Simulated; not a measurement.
# 1T-PtSe₂, 2 layers from above and from the side

1T-PtSe₂, 2 layers; a = 3.699 Å in the plane. The picture shows the structure after relaxing cell and atoms with PBEsol with D3(BJ) dispersion.

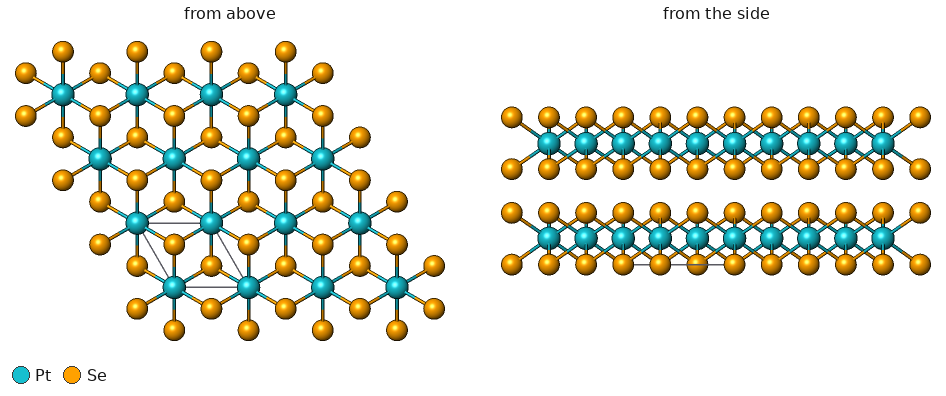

Two layers lie on one another. The gap between them, from the highest nuclei of one to the lowest of the next, measures 2.18 Å, and no bonds cross it. The closest atoms on its two sides are 3.05 Å apart. Each Pt has six Se neighbours, 2.48–2.50 Å away, at the corners of a distorted octahedron. Seen from above, the upper and lower neighbours of Pt show at different places, turned by about 60°, which tells the octahedron from a prism.

Run time: 83 s on 4 threads of Arm Neoverse V1, shared host (cell relaxation, PBEsol-D3(BJ), PtSe2, 6 atoms, k-mesh 12×12×1, cutoff 420 eV).
